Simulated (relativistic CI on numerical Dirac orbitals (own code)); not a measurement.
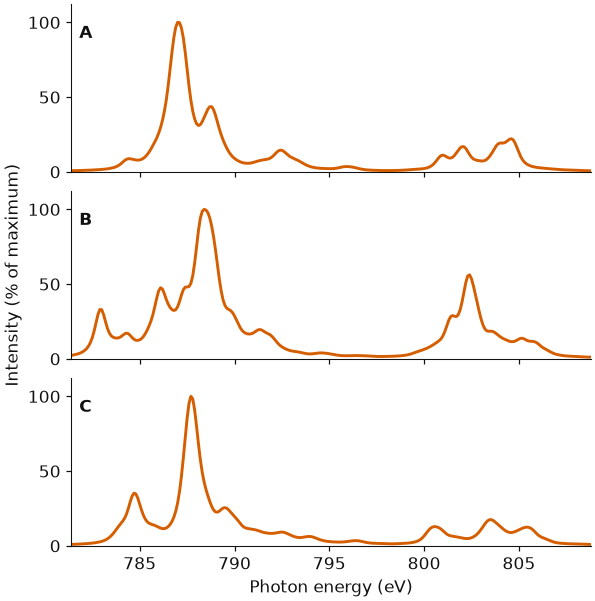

L₂,₃ X-ray absorption of Co V (Co⁴⁺), [Ar] 3d⁵, in 3 environments. Multiplet model: relativistic Dirac–Coulomb–Breit theory, one configuration a step, Slater integrals scaled by 0.9, 300 K, Voigt broadening (Lorentzian 0.6 eV, Gaussian 0.3 eV full widths), computed with a radial Dirac CI code.

(1) a field of Oh symmetry with 10Dq = 32,250 cm⁻¹
(2) a field of D4h symmetry with 10Dq = 23,350, Ds = −340, Dt = 90 cm⁻¹
(3) a field of Td symmetry with 10Dq = −8,450 cm⁻¹

### Match the spectra to the environments.

A is (3), ground-state S = 2.50, maxima at 784.4 eV (9), 787.0 eV (100), 788.7 eV (44), 792.4 eV (14), 801.0 eV (11), 802.0 eV (17) and 804.6 eV (22); B is (1), ground-state S = 0.63, maxima at 782.9 eV (33), 784.3 eV (17), 786.1 eV (48), 788.4 eV (100), 791.3 eV (20), 801.5 eV (29), 802.4 eV (56) and 805.1 eV (14); C is (2), ground-state S = 2.50, maxima at 784.7 eV (35), 787.7 eV (100), 789.5 eV (26), 792.5 eV (9), 800.6 eV (13), 803.5 eV (18) and 805.4 eV (12) (heights in % of each maximum).

Note: free-ion energies, so absolute edge positions are off by a few eV from solids.
